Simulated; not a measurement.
# Run report: Al, geometry relaxation

- system: Al (Fm-3m, 1 atom in the cell)
- method: DFT, PBEsol, PAW with the program's default frozen-core files, scalar-relativistic, no spin polarisation

The structure was built on a prototype by a generator; it need not be a known phase. It belongs to a series of runs on one base structure; here: bulk cell relaxed. Figures and captions count atoms from 1; the log counts them from 0 in places.

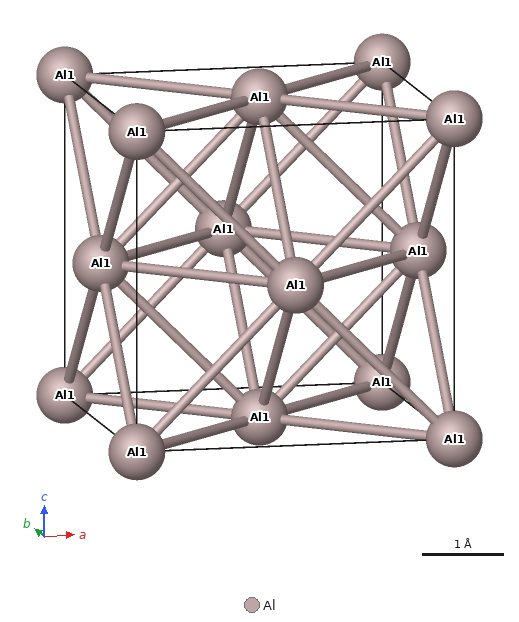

**Figure 1.** The input geometry (ball-and-stick view of the cell 4 times as large as that of the calculation, set on its symmetry axes, seen slightly off an axis; atoms are numbered from 1 in the order of the input). An atom can appear more than once, as a periodic image. Near neighbours in the periodic cell (some may lie outside the picture): Al has 12 Al at 2.86 Å.

**Input**
```yaml
crystal:
  lattice:
    - [0.0, 2.0251003354, 2.0251003354]
    - [2.0251003354, 0.0, 2.0251003354]
    - [2.0251003354, 2.0251003354, 0.0]
  atoms:
    - { symbol: Al, position: [0.0, 0.0, 0.0] }
kpoints:
  mp_grid: { grid: [18, 18, 18] }
scf:
  occupations: { method: fermi_dirac, width: 0.1 }
hamiltonian:
  xc: pbesol
  pseudopotentials: { kind: paw }
output:
  forces: true
  stress: true
  write_density: true
  write_potential: true
  elf: true
  volumetric_format: npy
relax:
  f_tol: 0.005
  max_steps: 40
  cell: {}
```

Hardware: 2 threads of Intel Xeon (Granite Rapids), 32 GiB of memory available, shared host.

Command:
```bash
dft run input.yaml --threads 2 --pin off --max-ram 4096MiB --backend cpu --events-out ev --progress --plain --runs-dir out
```

**Log**
```
Engine: dft, x86_64-unknown-linux-gnu
Pseudopotentials: kind: paw
Pseudopotential: Al, paw, valence charge 3, recommended cutoff 420 eV (normal), Al.paw
Functional definition: PBEsol
  exchange = pbesol_x
  correlation = pbesol_c
Crystal: 1 atoms, lattice volume = 16.610 Å³
Basis set: ecut = 420 eV, 331 PW (Γ), exchange–correlation on 40×40×40 points (8 copies of the dense FFT grid, shifted against one another)
Bands: 6, of which v1, the nominal top of the filled ones, is band 2 counted from 1 (1 counted from 0)
Symmetry: 48 space group operations
Space group: Fm-3m (ITA 225), of the structure as read, at distance tolerance 2.6e-5 Å
k-points: 195 of 5832
Non-local potential: Al, projectors of the file, l = 0: 2, l = 1: 2, l = 2: 1
PAW form: soft (Blöchl's): semilocal exchange-correlation on the pseudo side does not see the compensation charge
PAW frozen core: Al, regenerated for the run's functional, and the local potential with it (the file was generated under x = pbe(κ = 0.804, μ = 0.2195149727645171), c = pbe(β = 0.06672455060314922))
PAW one-centre angular grid: Al, 110 points (default); XC on 64 Gauss nodes
Initial density: superposition of atomic densities (neutral atoms: chi_scale 0, normalization atom), corrected by the library's trained network
Initial wavefunctions: pseudopotential atomic-orbital guess
Functional: x = pbesol(κ = 0.804, μ = 0.12345679012345678), c = pbesol(β = 0.046)
SCF iter   1: F=—  HF=-524.550580 eV  |F-HF|=—  |Δ(HF+E_count)|=         —  Δρ=6.33e-4  dr2=2.34e-5  ethr=1.77e-3  ⟨swp⟩=4.7  Hψ=10047  notcnv=0
preconditioner: auto → none  [metal: Δε(μ)=0.002 eV  Ē_g=13.118 eV  σ=0.100 eV  W_gap=0.01  n_scr=0 (ndim 8)  ℏωp=15.8 eV  f_vac=0.000  D(μ)=0.45/eV (n_scr^D=0)]
SCF iter   2: F=—  HF=-524.550608 eV  |F-HF|=—  |Δ(HF+E_count)|=   2.79e-5  Δρ=3.22e-4  dr2=6.12e-6  ethr=7.80e-7  ⟨swp⟩=2.0  Hψ=2969  notcnv=0
iter 3 did not close the SCF: its close was put off for the readings that it lacked (scf_convergence_deferred on its scf_iter line)
SCF iter   3: F=-524.550615 eV  HF=-524.550615 eV  |F-HF|=2.19e-8  |Δ(HF+E_count)|=   6.28e-6  Δρ=1.73e-5  dr2=5.61e-8  ethr=2.04e-7  ⟨swp⟩=1.0  Hψ=1124  notcnv=0
iter 4 did not close the SCF: its close was put off for the readings that it lacked (scf_convergence_deferred on its scf_iter line)
SCF iter   4: F=-524.550615 eV  HF=-524.550615 eV  |F-HF|=3.14e-9  |Δ(HF+E_count)|=   1.58e-8  Δρ=6.78e-6  dr2=8.41e-9  ethr=1.87e-9  ⟨swp⟩=1.1  Hψ=1141  notcnv=0
iter 5 did not close the SCF: its close was put off for the readings that it lacked (scf_convergence_deferred on its scf_iter line)
SCF iter   5: F=-524.550615 eV  HF=-524.550615 eV  |F-HF|=7.28e-12  |Δ(HF+E_count)|=   2.84e-9  Δρ=3.63e-7  dr2=2.20e-11  ethr=2.80e-10  ⟨swp⟩=1.0  Hψ=1117  notcnv=0
SCF iter   6: F=-524.550615 eV  HF=-524.550615 eV  |F-HF|=9.09e-13  |Δ(HF+E_count)|=  9.09e-12  Δρ=1.08e-7  dr2=2.06e-12  ethr=1.00e-12  ⟨swp⟩=2.7  Hψ=3538  notcnv=0
SCF 1 converged in 6 iterations: F = -524.550615 eV  dr2 = 2.06e-12
  greatest PAW one-centre occupation: 0.449 electrons in one spin orbital (limit 2), on the Al atom at site 0 (counted from 0), in its partial waves of l = 0
relax step   1: F+E_penalty+E_count = -524.55061460 eV  Δ(F+E_penalty+E_count) = +0.000e0 eV  max|allowed force component| = 0.000e0 eV/Å  Δτ_max = 0.0000 Å  P = -2.007 GPa  Ω = 16.610 Å³  (6 SCF iters, accepted)
Crystal: 1 atoms, lattice volume = 16.120 Å³
Initial density: handed on by an earlier stage of this run
Initial wavefunctions: those handed on with the density
iter 1 solved again at ethr=3.08e-6 eV; its pass at ethr=3.10e-3 eV (dr2=9.25e-5 eV) is discarded
SCF iter   1: F=—  HF=-524.553562 eV  |F-HF|=—  |Δ(HF+E_count)|=         —  Δρ=7.99e-4  dr2=1.01e-4  ethr=3.08e-6  ⟨swp⟩=2.3  Hψ=11757  notcnv=0
preconditioner: auto → none  [metal: Δε(μ)=0.024 eV  Ē_g=13.381 eV  σ=0.100 eV  W_gap=0.06  n_scr=0 (ndim 8)  ℏωp=16.0 eV  f_vac=0.000  D(μ)=0.45/eV (n_scr^D=0)]
SCF iter   2: F=—  HF=-524.553464 eV  |F-HF|=—  |Δ(HF+E_count)|=   9.85e-5  Δρ=3.85e-4  dr2=2.33e-5  ethr=3.08e-6  ⟨swp⟩=1.0  Hψ=1170  notcnv=0
SCF iter   3: F=-524.553448 eV  HF=-524.553448 eV  |F-HF|=1.89e-9  |Δ(HF+E_count)|=   1.57e-5  Δρ=5.22e-6  dr2=2.72e-9  ethr=3.33e-9  ⟨swp⟩=5.6  Hψ=4340  notcnv=0
SCF 2 converged in 3 iterations: F = -524.553448 eV  dr2 = 2.72e-9
relax step   2: F+E_penalty+E_count = -524.55344821 eV  Δ(F+E_penalty+E_count) = -2.834e-3 eV  max|allowed force component| = 0.000e0 eV/Å  Δτ_max = 0.0000 Å  P = +0.348 GPa  Ω = 16.120 Å³  energy of the carried Pulay correction = +1.963e-4 eV  (3 SCF iters, dr2 threshold 1.00e-7 eV, accepted)
Crystal: 1 atoms, lattice volume = 16.190 Å³
iter 1 solved again at ethr=7.20e-8 eV; its pass at ethr=3.10e-3 eV (dr2=2.16e-6 eV) is discarded
SCF iter   1: F=—  HF=-524.553481 eV  |F-HF|=—  |Δ(HF+E_count)|=         —  Δρ=1.21e-4  dr2=2.37e-6  ethr=7.20e-8  ⟨swp⟩=2.6  Hψ=11032  notcnv=0
preconditioner: auto → none  [metal: Δε(μ)=0.023 eV  Ē_g=13.342 eV  σ=0.100 eV  W_gap=0.06  n_scr=0 (ndim 8)  ℏωp=16.0 eV  f_vac=0.000  D(μ)=0.45/eV (n_scr^D=0)]
SCF iter   2: F=—  HF=-524.553493 eV  |F-HF|=—  |Δ(HF+E_count)|=   1.27e-5  Δρ=5.79e-5  dr2=5.38e-7  ethr=7.20e-8  ⟨swp⟩=1.0  Hψ=1170  notcnv=0
SCF iter   3: F=-524.553493 eV  HF=-524.553493 eV  |F-HF|=4.39e-11  |Δ(HF+E_count)|=   6.78e-7  Δρ=7.30e-7  dr2=4.43e-11  ethr=3.33e-9  ⟨swp⟩=4.9  Hψ=4133  notcnv=0
SCF 3 converged in 3 iterations: F = -524.553493 eV  dr2 = 4.43e-11
relax step   3: F+E_penalty+E_count = -524.55349254 eV  Δ(F+E_penalty+E_count) = -4.433e-5 eV  max|allowed force component| = 0.000e0 eV/Å  Δτ_max = 0.0000 Å  P = -0.015 GPa  Ω = 16.190 Å³  energy of the carried Pulay correction = +1.677e-4 eV  (3 SCF iters, dr2 threshold 1.00e-7 eV, accepted)
Initial wavefunctions: pseudopotential atomic-orbital guess (no wavefunctions were taken with the density)
iter 1 solved again at ethr=2.79e-9 eV; its pass at ethr=3.10e-3 eV (dr2=8.37e-8 eV) is discarded
SCF iter   1: F=—  HF=-524.553328 eV  |F-HF|=—  |Δ(HF+E_count)|=         —  Δρ=1.88e-5  dr2=5.30e-9  ethr=2.79e-9  ⟨swp⟩=3.3  Hψ=13726  notcnv=0
SCF iter   2: F=—  HF=-524.553343 eV  |F-HF|=—  |Δ(HF+E_count)|=   1.49e-5  Δρ=9.41e-6  dr2=1.31e-9  ethr=1.77e-10  ⟨swp⟩=2.1  Hψ=1464  notcnv=0
SCF iter   3: F=-524.553343 eV  HF=-524.553343 eV  |F-HF|=2.27e-12  |Δ(HF+E_count)|=   3.86e-9  Δρ=2.52e-7  dr2=7.10e-12  ethr=1.00e-12  ⟨swp⟩=3.5  Hψ=4684  notcnv=0
SCF 4 converged in 3 iterations: F = -524.553343 eV  dr2 = 7.10e-12
relax step   4: F+E_penalty+E_count = -524.55334312 eV  Δ(F+E_penalty+E_count) = +1.494e-4 eV  max|allowed force component| = 0.000e0 eV/Å  Δτ_max = 0.0000 Å  P = -0.032 GPa  Ω = 16.190 Å³  stress off target by 3.18e-2 GPa  SCF on the basis re-selected at this cell (its energy is not comparable with the rows above)  (3 SCF iters)
```

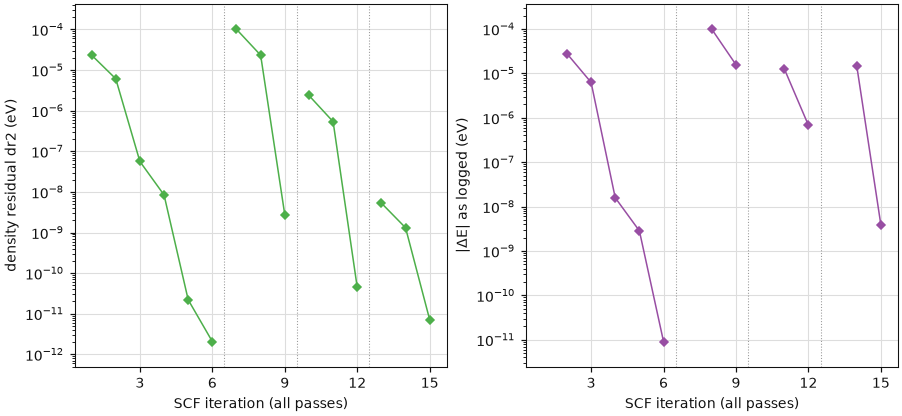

**Figure 2.** Convergence of the self-consistent field: density residual dr2 and size of the energy change against the SCF iteration. The dotted lines part the SCF passes of the relaxation: geometry steps, rejected trials and re-solves on a re-selected basis. The passes take 6, 3, 3 and 3 iterations.

```
basis re-selected at this cell: Δ(F+E_penalty+E_count) = +1.494e-4 eV, ΔP = -0.016 GPa vs the last step (what re-selecting the basis moved, of the pressure what is left beyond the Pulay correction that the steps carried, after the strain that the cell walked since its last selection, with what the two solves' SCF thresholds leave and, on support functions, any second-order correction that the steps lacked; it is no measure of the basis error at this ecutwfc). This SCF's stress stands 3.18e-2 GPa from its target on what of the cell is left free (relax.cell.stress_tol is 5.00e-2 GPa) and its largest allowed force component is 0.00e0 eV/Å (relax.f_tol is 5.00e-3 eV/Å): within both
SCF converged after 3 iterations
Free energy (F): -524.553343 eV
Harris-Foulkes:  -524.553343 eV  (|F-HF|=2.27e-12)
Internal energy: -524.538958 eV  (E = F + TS)
E sigma→0 (E₀):  -524.546150 eV
Entropy (-TS):   -0.014386 eV (-14.386 meV/atom)
Fermi energy:    8.069424 eV
--- Per-component energies (eV) ---
  E_band       = 10.839778
  E_kinetic    = 23.124229
  E_local      = 10.057719  (includes V_loc(G=0)·N_el)
  E_nonlocal   = 10.390959
  E_hartree    = 0.107149
  E_xc         = -39.520469
  E_vxc        = -29.309310  (∫ρ·V_xc dr)
  E_paw        = -454.736939  (= ΣΔE_a)
  E_vpaw       = -3.638115  (= ΣTr[D̂ρ^β])
  E_aug_tail   = -0.000003  (compensation charges beyond the density's cutoff)
  E_ewald      = -73.980742
  E_core_change = 0.019139  (= ΣΔE_core)
  E_smearing   = -0.014386  (= −TS)
  E_closure    = -0.000000  (closes the sum)
  Σ components = -524.553343   (vs F -524.553343, Δ=0.00e0)
--- Forces (eV/Å), atoms counted from 1 ---
  atom   1  Al    -0.00000000    -0.00000000    -0.00000000
  max |Σ_I F_I| component: 2.88e-32 eV/Å
--- Stress (GPa, compression-positive) ---
       -0.031773       0.000000      -0.000000
        0.000000      -0.031773      -0.000000
        0.000000       0.000000      -0.031773
  P = ⅓ Tr σ = -0.0318 GPa (-0.318 kbar)
--- Band table (eV; the first three rows and the last of 195) ---
  k-point 0: bands = ["-3.1707", "20.6987", "20.6987", "20.6987", "22.4065", "22.4065"]
  k-point 1: bands = ["-3.0858", "19.2351", "20.4208", "20.4208", "22.8155", "22.8155"]
  k-point 2: bands = ["-2.8315", "17.0182", "19.9376", "19.9376", "23.0029", "23.6635"]
  k-point 194: bands = ["6.7762", "7.7084", "8.0434", "9.5007", "22.6442", "24.0769"]
--- Relaxed structure (3 steps of the walk, 3 accepted, 1 SCFs on fresh bases) ---
  F+E_penalty+E_count = -524.55334312 eV   max|allowed force component| = 0.000e0 eV/Å   (the final SCF, on the basis selected at the relaxed cell)
  cell:  # Å, volume = 16.1903 Å³
    - [2.541316801406676e-33, 2.0078992074403614, 2.0078992074403614]
    - [2.0078992074403614, 2.643224242064588e-33, 2.0078992074403614]
    - [2.0078992074403614, 2.0078992074403614, 1.3247967285528537e-33]
  atoms:
    - { symbol: Al, position: [0.0, 0.0, 0.0] }
```

**File v_z.tsv**
```
# z_ang	v_es[eV]	v_tot[eV]
# format = dft-planar-average/11
# xc	pbesol
# density_cutoff_ev	1680
# datasets	Al=:simpson_from_first_knot:soft:shift=-732380
# lattice	0.000000000	2.007899207	2.007899207
# lattice	2.007899207	0.000000000	2.007899207
# lattice	2.007899207	2.007899207	0.000000000
# sites	1
# site	13	0.000000000	0.000000000	0.000000000
0.000000	5.152307e-1	-1.076243e1
0.141980	5.544545e-1	-1.065238e1
0.283960	6.869139e-1	-1.030928e1
0.425940	9.756079e-1	-9.687761e0
0.567920	1.543949e0	-8.699695e0
0.709900	2.506873e0	-7.341444e0
0.851879	3.836481e0	-5.794454e0
0.993859	5.289122e0	-4.266965e0
1.135839	6.511982e0	-2.972691e0
1.277819	7.259430e0	-2.169797e0
1.419799	7.496440e0	-1.922683e0
1.561779	7.259430e0	-2.169797e0
1.703759	6.511982e0	-2.972691e0
1.845739	5.289122e0	-4.266965e0
1.987719	3.836481e0	-5.794454e0
2.129699	2.506873e0	-7.341444e0
2.271679	1.543949e0	-8.699695e0
2.413659	9.756079e-1	-9.687761e0
2.555638	6.869139e-1	-1.030928e1
2.697618	5.544545e-1	-1.065238e1
```

**Trajectory as extended XYZ (Å, eV, eV/Å), 4 frames, from step=1 to step=4**
```
1
Lattice="0.0000 2.0251 2.0251 2.0251 0.0000 2.0251 2.0251 2.0251 0.0000" Properties=species:S:1:pos:R:3:forces:R:3 step=1 energy=-524.55061 pressure_GPa=-2.01
Al    0.0000    0.0000    0.0000    0.0000   0.0000   0.0000
1
Lattice="0.0000 2.0050 2.0050 2.0050 0.0000 2.0050 2.0050 2.0050 0.0000" Properties=species:S:1:pos:R:3:forces:R:3 step=2 energy=-524.55345 pressure_GPa=0.35
Al    0.0000    0.0000    0.0000    0.0000   0.0000   0.0000
1
Lattice="0.0000 2.0079 2.0079 2.0079 0.0000 2.0079 2.0079 2.0079 0.0000" Properties=species:S:1:pos:R:3:forces:R:3 step=3 energy=-524.55349 pressure_GPa=-0.02
Al    0.0000    0.0000    0.0000    0.0000   0.0000   0.0000
1
Lattice="0.0000 2.0079 2.0079 2.0079 0.0000 2.0079 2.0079 2.0079 0.0000" Properties=species:S:1:pos:R:3:forces:R:3 step=4 energy=-524.55334 pressure_GPa=-0.03
Al    0.0000    0.0000    0.0000    0.0000   0.0000   0.0000
```

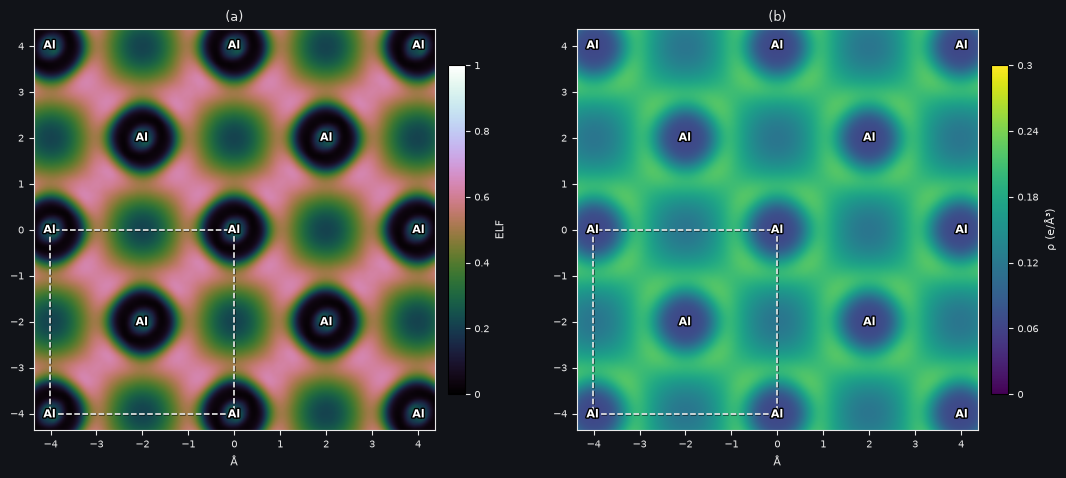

**Figure 3.** (a) electron localisation function; (b) valence pseudo-density on the (010) plane of the conventional cell. The section cuts through Al sites. Al–Al (2.84 Å): ρ at the midpoint is about 0.21 e/Å³; the ELF is about 0.60 at the midpoint (metallic bonding. Away from the nuclei the density in this plane falls to 0.12 e/Å³ at its lowest. Core electrons are frozen (PAW), so the fields are smoothed inside the atomic spheres.

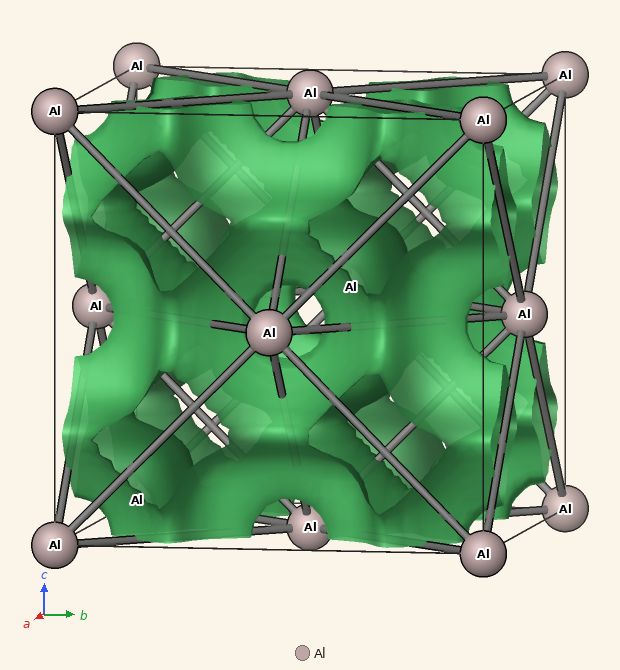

**Figure 4.** Isosurface of the electron localisation function at 0.55 (green), seen slightly off an axis. Only the valence region is drawn (cores and ρ < 0.01 e/Å³ removed). Sticks mark near contacts. The outline is the cell set on symmetry axes. Along the contacts the grid gives the following. Al–Al (2.84 Å): the ELF peaks at about 0.65 between the atoms.

**Results in brief**

| quantity | value |
| --- | --- |
| outcome | converged |
| space group (tolerance 0.01 Å) | Fm-3m (225) |
| electrons treated | 3 |
| free energy | −524.5533 eV |
| Fermi energy | 8.069 eV |
| pressure | −0.03 GPa |
| final volume | 16.19 Å³ |
| largest force (length of the vector) at the end | under 0.001 eV/Å |
| final cell | a = 2.840 Å, b = 2.840 Å, c = 2.840 Å, α = 60.00°, β = 60.00°, γ = 60.00° |
| wall time | 1.3 s (CPU time 2.3 s) |
| peak memory | 0.35 GiB |
